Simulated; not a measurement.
**AlH3: geometry relaxation**

AlH3, computed with FCI/pcseg-0, RHF.

The geometry comes from this level: GFN2-xTB. Figures and captions count atoms from 1; the log counts them from 0 in places.

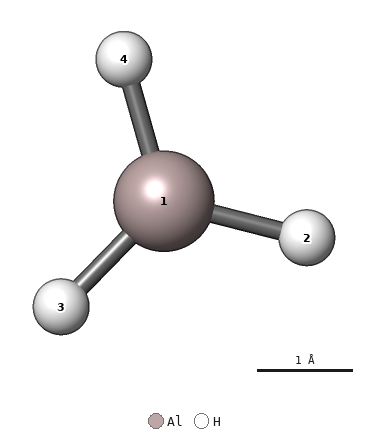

**Figure 1.** The starting structure (ball-and-stick view, seen on its broad side; atoms are numbered from 1 in the order of the input). Sticks mark near contacts. Bond lengths as drawn: Al–H 1.55 Å.

Input:
```yaml
crystal:
  periodic: [false, false, false]
  atoms:
    - {symbol: Al, position_ang: [-0.000010, -0.000020, 0.000020]}
    - {symbol: H, position_ang: [1.552650, -0.030520, 0.014610]}
    - {symbol: H, position_ang: [-0.749810, 1.359840, -0.019120]}
    - {symbol: H, position_ang: [-0.802830, -1.329300, 0.004480]}
basis:
  gaussian:
    orbitals: pcseg-0.json
    fitting: {mean_field: def2-universal-jkfit, correlation: aug-cc-pVTZ-rifit.json}
scf: {lower_state_search: full}
output: {orbitals: {seedname: orbitals}}
relax: {}
correlation: {method: fci, electrons: outside_noble_gas}
```

Hardware: 1 thread of Arm Neoverse V2, 112 GiB of memory available, shared host.

Launched with:
```bash
dft run molecule.yaml --threads 1 --pin off --max-ram 3480MiB --events-out events.jsonl --progress --plain --runs-dir runs
```

Log:
```
The last accepted step is kept in runs//last_step.txt (removed where the run ends without a failure and the disk answers)
Functional definition: HF
  name "HF"
  exchange = exact_x
  correlation = 0
these checks for a lower state are left out or cut short: cluster_reference
182 factors; integrals over basis functions are off by at most 4.2e-2 eV
285 factors; integrals over basis functions are off by at most 5.0e-2 eV
mean field evaluation 1: about -6620.2227 eV, gradient 6.9e0 eV
mean field evaluation 2: about -6620.4527 eV, gradient 1.5e0 eV
mean field evaluation 4: about -6620.4664 eV, gradient 2.3e-1 eV
mean field -6620.46671712 eV, -243.2976643408 hartree, gradient 1.9e-6 eV, S^2 0.000000; 0 other end points of the search recorded, 0 dependent functions left out
5 core orbitals not correlated: weight in the atoms' cores, before any rotation towards them, 1.000 or more for the frozen orbitals, at most 0.000 for the correlated occupied ones
reference -6620.46671712 eV, -243.2976643408 hartree; 3, 3 occupied and 11, 11 virtual orbitals, 285 factors
state -6622.11489112 eV, -243.3582336178 hartree
the calculation of the forces begins
mean field evaluation 8: about -6620.4667 eV, gradient 1.9e-6 eV
relax step   1: F+E_penalty+E_count = -6622.11489112 eV  Δ(F+E_penalty+E_count) = +0.000e0 eV  max|allowed force component| = 6.154e-1 eV/Å  Δτ_max = 0.0000 Å  (29 SCF iters, accepted)
these checks for a lower state are left out or cut short: starts, cluster_reference, orbital_swaps, neighbouring_geometries, increment
182 factors; integrals over basis functions are off by at most 4.5e-2 eV
285 factors; integrals over basis functions are off by at most 5.0e-2 eV
mean field -6620.47912306 eV, -243.2981202505 hartree, gradient 1.7e-6 eV, S^2 0.000000; 0 other end points of the search recorded, 0 dependent functions left out
5 core orbitals not correlated: weight in the atoms' cores, before any rotation towards them, 1.000 or more for the frozen orbitals, at most 0.000 for the correlated occupied ones
reference -6620.47912306 eV, -243.2981202505 hartree; 3, 3 occupied and 11, 11 virtual orbitals, 285 factors
state -6622.15283875 eV, -243.3596281678 hartree
the calculation of the forces begins
relax step   2: F+E_penalty+E_count = -6622.15283875 eV  Δ(F+E_penalty+E_count) = -3.795e-2 eV  max|allowed force component| = 1.484e-1 eV/Å  Δτ_max = 0.0336 Å  (22 SCF iters, accepted)
these checks for a lower state are left out or cut short: starts, cluster_reference, orbital_swaps, neighbouring_geometries, increment
182 factors; integrals over basis functions are off by at most 4.6e-2 eV
285 factors; integrals over basis functions are off by at most 5.0e-2 eV
mean field evaluation 16: about -6620.4725 eV, gradient 1.9e-6 eV
mean field -6620.47247996 eV, -243.2978761210 hartree, gradient 1.9e-6 eV, S^2 0.000000; 0 other end points of the search recorded, 0 dependent functions left out
5 core orbitals not correlated: weight in the atoms' cores, before any rotation towards them, 1.000 or more for the frozen orbitals, at most 0.000 for the correlated occupied ones
reference -6620.47247996 eV, -243.2978761210 hartree; 3, 3 occupied and 11, 11 virtual orbitals, 285 factors
state -6622.15545407 eV, -243.3597242789 hartree
the calculation of the forces begins
relax step   3: F+E_penalty+E_count = -6622.15545407 eV  Δ(F+E_penalty+E_count) = -2.615e-3 eV  max|allowed force component| = 3.751e-3 eV/Å  Δτ_max = 0.0115 Å  (25 SCF iters, accepted)
```

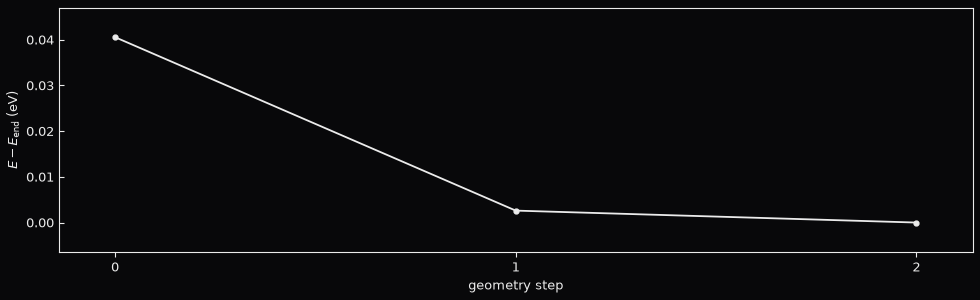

**Figure 2.** Progress of the relaxation, step by step (the first geometry is step 0 here and step 1 in the log).

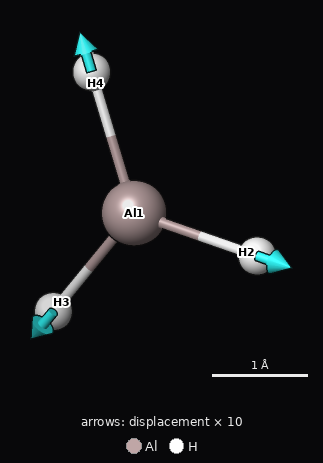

**Figure 3.** The starting structure with the displacements as teal arrows, magnified 10 times (ball-and-stick view, seen at a tilt). The two geometries are laid on each other by the best rigid fit. The largest moves after the best rigid fit, 0.045 Å, are those of H2, H3 and H4. Al stays in place. Among the contacts that change: Al1–H2 1.553 → 1.598 Å. After 2 geometry steps the energy has fallen by 0.041 eV. The largest force component goes from 0.62 to 0.0038 eV/Å. (Atoms are counted from 1 in the order of the input.)

```
these checks for a lower state are left out or cut short: cluster_reference
182 factors; integrals over basis functions are off by at most 4.6e-2 eV
285 factors; integrals over basis functions are off by at most 5.0e-2 eV
mean field -6620.47247996 eV, -243.2978761210 hartree, gradient 1.9e-6 eV, S^2 0.000000; 1 other end points of the search recorded, 0 dependent functions left out
5 core orbitals not correlated: weight in the atoms' cores, before any rotation towards them, 1.000 or more for the frozen orbitals, at most 0.000 for the correlated occupied ones
reference -6620.47247996 eV, -243.2978761210 hartree; 3, 3 occupied and 11, 11 virtual orbitals, 285 factors
state -6622.15545407 eV, -243.3597242789 hartree
the calculation of the forces begins
Total energy: -6622.15545407 eV, -243.3597242789 hartree
Atom 0 at     0.000001     0.000000     0.000012 Å, force     0.000020    -0.000001    -0.000094 eV/Å
Atom 1 at     1.597722    -0.031392     0.015037 Å, force     0.003751    -0.000073     0.000067 eV/Å
Atom 2 at    -0.771563     1.399365    -0.019672 Å, force    -0.001821     0.003321    -0.000015 eV/Å
Atom 3 at    -0.826160    -1.367973     0.004614 Å, force    -0.001950    -0.003246     0.000043 eV/Å
Dipole moment:     0.000002     0.000000     0.000022 e Å
Checks for a lower state left out: cluster_reference
```

Trajectory as extended XYZ (Å, eV, eV/Å), 3 frames, from step=1 to step=3:
```
4
Properties=species:S:1:pos:R:3:forces:R:3 step=1 energy=-6622.11489
Al    0.0000    0.0000    0.0000    0.0011   0.0010  -0.0001
H     1.5527   -0.0305    0.0146    0.6154  -0.0121   0.0058
H    -0.7498    1.3598   -0.0191   -0.2974   0.5395  -0.0075
H    -0.8028   -1.3293    0.0045   -0.3191  -0.5285   0.0018
4
Properties=species:S:1:pos:R:3:forces:R:3 step=2 energy=-6622.15284
Al    0.0000    0.0000    0.0000    0.0004   0.0003   0.0001
H     1.5862   -0.0312    0.0149    0.1484  -0.0029   0.0014
H    -0.7660    1.3893   -0.0195   -0.0718   0.1301  -0.0019
H    -0.8202   -1.3581    0.0046   -0.0770  -0.1275   0.0004
4
Properties=species:S:1:pos:R:3:forces:R:3 step=3 energy=-6622.15545
Al    0.0000    0.0000    0.0000    0.0000   0.0000  -0.0001
H     1.5977   -0.0314    0.0150    0.0038  -0.0001   0.0001
H    -0.7716    1.3994   -0.0197   -0.0018   0.0033   0.0000
H    -0.8262   -1.3680    0.0046   -0.0019  -0.0032   0.0000
```

Results in brief:

| quantity | value |
| --- | --- |
| outcome | converged |
| total energy | −243.359724 hartree |
| SCF energy | −243.297876 hartree |
| correlation energy | −0.061848 hartree |
| basis functions | 19 |
| largest force | 0.004 eV/Å |
| SCF solution under orbital rotations | stable |
| wall time | 1.9 s |
| peak memory | 0.091 GiB |
